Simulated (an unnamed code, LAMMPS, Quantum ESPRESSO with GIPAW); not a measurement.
# NMR parameters of a model of silicate glass, Si5Ba3Li6O16, part 3 of 3

LAMMPS, the unnamed code and Quantum ESPRESSO with GIPAW; PBEsol.

So far. Step 3 (Field gradients): The largest coupling is 112.0 MHz, on Ba8 (Ba[9]).

**6. NMR parameters atom by atom**

A spectrum shows classes of sites and no single atoms, so each atom is labelled by its neighbours.

The shieldings hold no macroscopic shape term. Neighbours count within bond cut-offs, each next neighbour once, also across a shared edge; Qn counts bridges to any network cation, and angles are those at anions between two network cations; modifiers count anions within a fixed reach (Li 2.6, Na and Ca 3.0, Sr 3.2, Ba 3.4, K 3.45 Å to O), and bonds to H stay out of an anion's mean; (×n) marks like atoms. Qn is a tetrahedron with n bridging anions; a number in brackets is a coordination number. C_Q is for 7Li, 17O and 137Ba.

| atom | surroundings | further | mean bond (Å) | bridge angle (°) | σ_iso (ppm) | span (ppm) | C_Q (MHz) | η_Q |
| --- | --- | --- | --- | --- | --- | --- | --- | --- |
| Si1 | Q2 | next 2 Si | 1.643 | 141 | 397.4 | 113.9 | - | - |
| Si2 | Q3 | next 3 Si | 1.639 | 138 | 410.5 | 85.9 | - | - |
| Si3 | Q1 | next 1 Si | 1.651 | 148 | 393.5 | 93.6 | - | - |
| Si4 | Q1 | next 1 Si | 1.649 | 147 | 392.5 | 72.1 | - | - |
| Si5 | Q1 | next 1 Si | 1.647 | 160 | 399.1 | 70.3 | - | - |
| Ba6 | Ba[8] | - | 2.905 | - | 5073 | 353 | -49.8 | 0.46 |
| Ba7 | Ba[10] | - | 2.928 | - | 5036 | 298 | -54.3 | 0.55 |
| Ba8 | Ba[9] | - | 2.950 | - | 5087 | 269 | -112.0 | 0.27 |
| Li9 | Li[4] | - | 1.995 | - | 78.19 | 10.6 | 0.141 | 0.40 |
| Li10 | Li[4] | - | 1.931 | - | 78.61 | 6.2 | -0.202 | 0.40 |
| Li11 | Li[5] | - | 2.154 | - | 79.38 | 7.6 | -0.383 | 0.12 |
| Li12 | Li[4] | - | 2.038 | - | 78.45 | 7.3 | 0.157 | 0.93 |
| Li13 | Li[4] | - | 1.894 | - | 77.01 | 8.9 | 0.165 | 0.63 |
| Li14 | Li[4] | - | 2.053 | - | 78.86 | 12.7 | 0.331 | 0.57 |
| O15 | non-bridging Si-O | near 2 Ba, 3 Li | 1.653 | - | 165.7 | - | -3.56 | 0.08 |
| O16 | non-bridging Si-O | near 1 Ba, 2 Li | 1.609 | - | 136.4 | - | -2.64 | 0.38 |
| O17 | non-bridging Si-O | near 2 Ba, 3 Li | 1.645 | - | 155.9 | - | -2.94 | 0.36 |
| O18 | bridging Si-O-Si | near 1 Ba | 1.651 | 148 | 155.3 | - | -5.55 | 0.28 |
| O19 | non-bridging Si-O | near 1 Ba, 3 Li | 1.595 | - | 168.4 | - | -2.54 | 0.08 |
| O20 | bridging Si-O-Si | near 2 Ba | 1.691 | 121 | 154.9 | - | -4.77 | 0.53 |
| O21 | non-bridging Si-O | near 1 Ba, 2 Li | 1.636 | - | 155.4 | - | -3.11 | 0.32 |
| O22 | non-bridging Si-O | near 2 Ba, 1 Li | 1.632 | - | 78.1 | - | -2.36 | 0.37 |
| O23 | non-bridging Si-O | near 2 Ba, 2 Li | 1.634 | - | 128.4 | - | -3.40 | 0.38 |
| O24 | non-bridging Si-O | near 2 Ba, 2 Li | 1.643 | - | 152.6 | - | -3.02 | 0.40 |
| O25 | non-bridging Si-O | near 3 Ba | 1.616 | - | 29.3 | - | -2.68 | 0.14 |
| O26 | non-bridging Si-O | near 1 Ba, 3 Li | 1.639 | - | 166.6 | - | -2.94 | 0.18 |
| O27 | non-bridging Si-O | near 2 Ba, 1 Li | 1.602 | - | 88.1 | - | -2.34 | 0.21 |
| O28 | non-bridging Si-O | near 2 Ba, 2 Li | 1.633 | - | 126.4 | - | -3.09 | 0.53 |
| O29 | bridging Si-O-Si | near 1 Ba, 1 Li | 1.684 | 147 | 160.8 | - | -5.71 | 0.42 |
| O30 | bridging Si-O-Si | near 2 Ba | 1.664 | 160 | 150.1 | - | -5.78 | 0.17 |

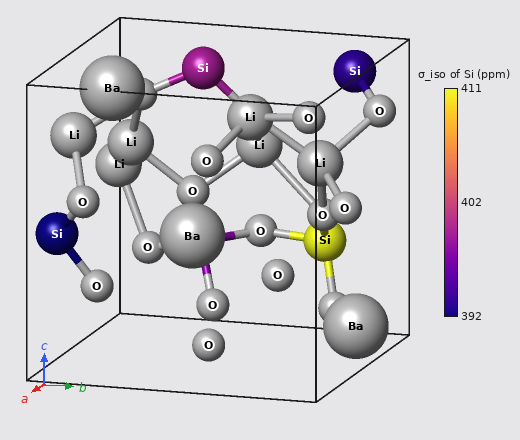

The Si atoms coloured by σ_iso.

Gathered by surroundings (P_Q = |C_Q| (1 + η²/3)^½):

| nucleus | surroundings | atoms | scale | mean (ppm) | range (ppm) | mean P_Q (MHz) |
| --- | --- | --- | --- | --- | --- | --- |
| 29Si | Q1 | 3 | σ_iso | 395.0 | 392.5 to 399.1 | - |
| 29Si | Q2 | 1 | σ_iso | 397.4 | - | - |
| 29Si | Q3 | 1 | σ_iso | 410.5 | - | - |
| 7Li | Li[4] | 5 | σ_iso | 78.22 | 77.01 to 78.86 | 0.211 |
| 7Li | Li[5] | 1 | σ_iso | 79.38 | - | 0.384 |
| 17O | non-bridging Si-O | 12 | σ_iso | 129.3 | 29.3 to 168.4 | 2.93 |
| 17O | bridging Si-O-Si | 4 | σ_iso | 155.3 | 150.1 to 160.8 | 5.57 |
| 137Ba | Ba[10] | 1 | σ_iso | 5036 | - | 56.97 |
| 137Ba | Ba[8] | 1 | σ_iso | 5073 | - | 51.48 |
| 137Ba | Ba[9] | 1 | σ_iso | 5087 | - | 113.36 |

**7. Summary of results**

| Item | Value |
| --- | --- |
| non-bridging anions per network cation | 2.40 |
| 29Si in Q1 | 3 atoms, mean σ_iso 395.0 ppm |
| 29Si in Q2 | 1 atom, mean σ_iso 397.4 ppm |
| 29Si in Q3 | 1 atom, mean σ_iso 410.5 ppm |
| 7Li, Li with 4 neighbours | 5 atoms, mean σ_iso 78.22 ppm, mean P_Q 0.21 MHz |
| 7Li, Li with 5 neighbours | 1 atom, mean σ_iso 79.38 ppm, mean P_Q 0.38 MHz |
| 17O, non-bridging Si-O | 12 atoms, mean σ_iso 129.3 ppm, mean P_Q 2.93 MHz |
| 17O, bridging Si-O-Si | 4 atoms, mean σ_iso 155.3 ppm, mean P_Q 5.57 MHz |
| 137Ba, Ba with 10 neighbours | 1 atom, mean σ_iso 5036 ppm, mean P_Q 56.97 MHz |
| 137Ba, Ba with 8 neighbours | 1 atom, mean σ_iso 5073 ppm, mean P_Q 51.48 MHz |
| 137Ba, Ba with 9 neighbours | 1 atom, mean σ_iso 5087 ppm, mean P_Q 113.36 MHz |

**Reading.** The 30 atoms fall into 10 classes of surroundings; 29Si covers σ_iso 392.5 to 410.5 ppm over Q1, Q2 and Q3. The mean 29Si shift (read from the shieldings) doesn't fall clearly at every step from Q1 to Q3 here (-2.4 and -13.1 ppm per bridge), as the usual order would have it; the classes hold few atoms. The 7Li shift (read from the shieldings) falls as the mean bond lengthens (correlation -0.83 over 6 atoms). Non-bridging oxygens have smaller couplings than bridging ones (mean P_Q 2.9 against 5.6 MHz), as their bonds to the modifiers are more ionic. The shares of structural units belong to this one small cell, cooled at 20 K/ps, and are not those of a real glass; strain and the lack of motion tend to raise C_Q of tetrahedral and modifier sites. The cell's shape was held, which leaves principal stresses that differ by up to 6.8 GPa. In tests on four oxide crystals this set-up gave field gradients 4 to 9 % above those of a second PAW code at oxygen, and 6 % below at Al in corundum. The cell is left under a pressure of -1.1 GPa by the relaxation at fixed volume, which shifts bonds, angles and the values that follow them. Spin-orbit coupling is missing, which matters for the heavy atoms and their light neighbours. Semilocal functionals place the empty d states of Ba too low, which deshields neighbouring O and F too much. The response used a single k-point, (¼, ¼, ¼). In tests on three oxide cells of about 25 atoms that left errors of 1 to 3.5 ppm on Si and Al, under 1 ppm on B, Li and H and 5 to 12 ppm on O (r.m.s., against a shifted 2×2×2 mesh); other nuclei were not tested. Spans missed by up to 10 ppm on Si and Al and by tens of ppm on O, so none are given for anions.

Measured cost of this study's runs, whether or not they are used above (Ba3Li6Si5O16, 30 atoms), on shared hosts:

| program | run | level | k-mesh | cutoff | hardware | wall time |
| --- | --- | --- | --- | --- | --- | --- |
| LAMMPS | dynamics of 102785 steps in all | – | – | – | 1 thread of Intel Xeon at 2.30GHz | – |
| unnamed code | relaxation of atoms | PBEsol | 2×2×2 | 420 eV | 4 threads of Arm Neoverse V2 | 65 s |
| unnamed code | SCF and fields at the nuclei | PBEsol | 2×2×2 | 420 eV | 2 threads of Intel Xeon at 2.30GHz | 12 s |
| Quantum ESPRESSO's pw.x | SCF | PBEsol | 1×1×1 | 50 Ry | 4 MPI ranks of Arm Neoverse V2 | – |
| Quantum ESPRESSO's gipaw.x | NMR shieldings | PBEsol | 1×1×1 | 50 Ry | 4 MPI ranks of Arm Neoverse V2 | – |

Each time is that of one step. Some steps read the files of earlier runs, which need not all be listed here.

[Hosts, paths, dates, database ids (printed as entryN), source tags and the programs' standing remarks are cut or masked in the printed files.]

[Where a shifted k mesh is named, it is that of the shielding runs; field gradients and relaxations by the unnamed code can have run on the unshifted mesh.]

[This study's Quantum ESPRESSO runs used a patched development version (8.0dev).]
